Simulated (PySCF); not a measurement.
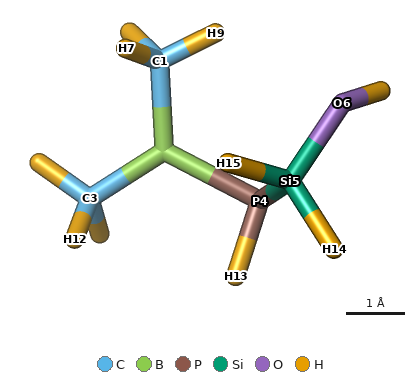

Fig. 1: The structure (stick view, seen at a tilt; atoms are numbered from 1 in the order of the input).

## NMR shielding calculation of C₂H₁₀BOPSi (charge +2)

The run: NMR shielding calculation of C₂H₁₀BOPSi, charge +2. Method and program: GIAO r2SCAN/pcSseg-1 NMR shielding, non-relativistic, gas phase (PySCF 2.14.0).

The run did not end well. The geometry comes from this level: GFN2-xTB.

Input
```
{"job": {"kind": "nmr", "xc": "r2SCAN", "basis": "pcSseg-1", "pop": true, "scf": {"max_cycle": 59}}, "charge": 2, "multiplicity": 1}
C     -1.627121    -0.276538     0.682479
B     -0.750278     0.151479    -0.558984
C     -1.141303    -0.319862    -2.016285
P      0.721163     1.277490    -0.299820
Si     2.048518     0.023066     0.987233
O      1.748102     0.369564     2.544616
H     -1.534232    -1.351018     0.846046
H     -2.686956    -0.090619     0.510354
H     -1.349678     0.214964     1.613571
H     -1.199804     0.526446    -2.701741
H     -2.088156    -0.853874    -2.065400
H     -0.374084    -0.979242    -2.425476
H      1.383105     1.088081    -1.497409
H      3.416485     0.389948     0.611600
H      1.850651    -1.422847     0.975824
H      1.575988     1.261906     2.835324
```

The first line tells a small driver script what to run in PySCF; the rest is the geometry in Å.

Run as:
```bash
OMP_NUM_THREADS=1 python <driver script> task.json out
```

Output
```
final grid: 122408 points
cycle   1  E = -811.7467928174  dE =  1.409e+00  |g| = 1.057e+00  |ddm| = 3.547e+00
cycle   2  E = -806.7657130543  dE =  4.981e+00  |g| = 3.852e+00  |ddm| = 5.902e+00
cycle   3  E = -811.4182546608  dE = -4.653e+00  |g| = 1.158e+00  |ddm| = 5.172e+00
cycle   4  E = -811.3958902880  dE =  2.236e-02  |g| = 1.316e+00  |ddm| = 1.975e+00
cycle   5  E = -811.9810975970  dE = -5.852e-01  |g| = 4.735e-01  |ddm| = 1.779e+00
cycle   6  E = -811.7747886844  dE =  2.063e-01  |g| = 7.689e-01  |ddm| = 1.736e+00
cycle   7  E = -811.9081835406  dE = -1.334e-01  |g| = 5.681e-01  |ddm| = 1.326e+00
cycle   8  E = -812.0688960425  dE = -1.607e-01  |g| = 2.814e-01  |ddm| = 1.247e+00
cycle   9  E = -812.0146949920  dE =  5.420e-02  |g| = 4.348e-01  |ddm| = 2.993e-01
cycle  10  E = -812.0055562776  dE =  9.139e-03  |g| = 4.619e-01  |ddm| = 6.240e-02
cycle  11  E = -812.0012268430  dE =  4.329e-03  |g| = 4.644e-01  |ddm| = 2.878e-02
cycle  12  E = -812.0268125227  dE = -2.559e-02  |g| = 4.192e-01  |ddm| = 1.212e-01
cycle  13  E = -811.9875659779  dE =  3.925e-02  |g| = 5.176e-01  |ddm| = 2.097e-01
cycle  14  E = -811.9864834549  dE =  1.083e-03  |g| = 4.630e-01  |ddm| = 1.632e+00
cycle  15  E = -812.0084624017  dE = -2.198e-02  |g| = 4.589e-01  |ddm| = 1.626e+00
cycle  16  E = -812.0476663996  dE = -3.920e-02  |g| = 3.415e-01  |ddm| = 4.528e-01
cycle  17  E = -812.0550969687  dE = -7.431e-03  |g| = 3.394e-01  |ddm| = 5.826e-01
cycle  18  E = -811.9569448560  dE =  9.815e-02  |g| = 5.878e-01  |ddm| = 4.155e-01
cycle  19  E = -811.9369428200  dE =  2.000e-02  |g| = 6.237e-01  |ddm| = 8.959e-02
cycle  20  E = -812.0982794732  dE = -1.613e-01  |g| = 1.451e-01  |ddm| = 7.597e-01
cycle  21  E = -812.0287610139  dE =  6.952e-02  |g| = 3.981e-01  |ddm| = 5.094e-01
cycle  22  E = -812.0760715468  dE = -4.731e-02  |g| = 2.377e-01  |ddm| = 2.330e-01
cycle  23  E = -812.0773211632  dE = -1.250e-03  |g| = 2.265e-01  |ddm| = 9.119e-01
cycle  24  E = -812.0805646875  dE = -3.244e-03  |g| = 2.397e-01  |ddm| = 9.099e-01
cycle  25  E = -812.0805950387  dE = -3.035e-05  |g| = 2.395e-01  |ddm| = 1.403e-02
cycle  26  E = -812.0483528468  dE =  3.224e-02  |g| = 3.634e-01  |ddm| = 2.319e-01
cycle  27  E = -812.0469603070  dE =  1.393e-03  |g| = 3.641e-01  |ddm| = 2.255e-02
cycle  28  E = -812.0628338592  dE = -1.587e-02  |g| = 3.127e-01  |ddm| = 9.391e-02
cycle  29  E = -812.0448379465  dE =  1.800e-02  |g| = 3.818e-01  |ddm| = 1.161e-01
cycle  30  E = -812.0565733905  dE = -1.174e-02  |g| = 3.449e-01  |ddm| = 6.173e-02
cycle  31  E = -812.0316062106  dE =  2.497e-02  |g| = 4.237e-01  |ddm| = 1.154e-01
cycle  32  E = -812.0729048969  dE = -4.130e-02  |g| = 2.515e-01  |ddm| = 1.112e+00
cycle  33  E = -812.0762462209  dE = -3.341e-03  |g| = 2.580e-01  |ddm| = 9.001e-01
cycle  34  E = -812.0791072381  dE = -2.861e-03  |g| = 2.627e-01  |ddm| = 1.141e-01
cycle  35  E = -812.0347937384  dE =  4.431e-02  |g| = 4.051e-01  |ddm| = 3.223e-01
cycle  36  E = -812.0922741972  dE = -5.748e-02  |g| = 1.749e-01  |ddm| = 3.707e-01
cycle  37  E = -812.0952006187  dE = -2.926e-03  |g| = 1.414e-01  |ddm| = 1.389e-01
cycle  38  E = -812.0703096589  dE =  2.489e-02  |g| = 2.854e-01  |ddm| = 2.307e-01
cycle  39  E = -812.0717122572  dE = -1.403e-03  |g| = 2.805e-01  |ddm| = 4.186e-02
cycle  40  E = -812.0663936278  dE =  5.319e-03  |g| = 2.997e-01  |ddm| = 5.221e-02
cycle  41  E = -812.0529275380  dE =  1.347e-02  |g| = 2.986e-01  |ddm| = 1.123e+00
cycle  42  E = -812.0593805190  dE = -6.453e-03  |g| = 3.195e-01  |ddm| = 1.161e+00
cycle  43  E = -812.0604877416  dE = -1.107e-03  |g| = 3.225e-01  |ddm| = 3.965e-02
cycle  44  E = -812.0773066404  dE = -1.682e-02  |g| = 2.489e-01  |ddm| = 1.091e-01
cycle  45  E = -812.1024129087  dE = -2.511e-02  |g| = 7.124e-02  |ddm| = 3.558e-01
cycle  46  E = -812.0669186225  dE =  3.549e-02  |g| = 2.868e-01  |ddm| = 5.384e-01
cycle  47  E = -812.0744422143  dE = -7.524e-03  |g| = 2.677e-01  |ddm| = 2.155e-01
cycle  48  E = -812.0890133404  dE = -1.457e-02  |g| = 1.926e-01  |ddm| = 1.485e-01
cycle  49  E = -812.0736950118  dE =  1.532e-02  |g| = 2.693e-01  |ddm| = 1.647e-01
cycle  50  E = -812.0906579079  dE = -1.696e-02  |g| = 1.705e-01  |ddm| = 7.594e-01
cycle  51  E = -812.0910775884  dE = -4.197e-04  |g| = 1.747e-01  |ddm| = 6.437e-01
cycle  52  E = -812.1020857273  dE = -1.101e-02  |g| = 8.107e-02  |ddm| = 1.670e-01
cycle  53  E = -812.1017929034  dE =  2.928e-04  |g| = 8.110e-02  |ddm| = 4.258e-02
cycle  54  E = -812.1040734391  dE = -2.281e-03  |g| = 3.768e-02  |ddm| = 2.134e-01
cycle  55  E = -812.1041005392  dE = -2.710e-05  |g| = 4.012e-02  |ddm| = 1.431e-01
cycle  56  E = -812.1048255038  dE = -7.250e-04  |g| = 7.174e-03  |ddm| = 5.787e-02
cycle  57  E = -812.1048445760  dE = -1.907e-05  |g| = 3.964e-03  |ddm| = 7.634e-03
cycle  58  E = -812.1048487097  dE = -4.134e-06  |g| = 2.743e-03  |ddm| = 4.911e-03
cycle  59  E = -812.1048517998  dE = -3.090e-06  |g| = 8.066e-04  |ddm| = 6.084e-03
SCF not converged, last energy = -812.1048517998
```

What the run reported

| quantity | value |
| --- | --- |
| outcome | not converged |
| total energy | −812.104852 hartree |
| HOMO | −17.75 eV |
| LUMO | −17.61 eV |
| hardware | 1 CPU thread, shared host |
| wall time | 96 s |
| peak memory | 0.69 GiB |

Some settings of this run were drawn to be unusual or wrong. The run did not converge. At least one of its steps failed, so the values that rest on that step are not results.

Hardware: one thread of AMD EPYC 7R43. The machine was shared with other jobs.
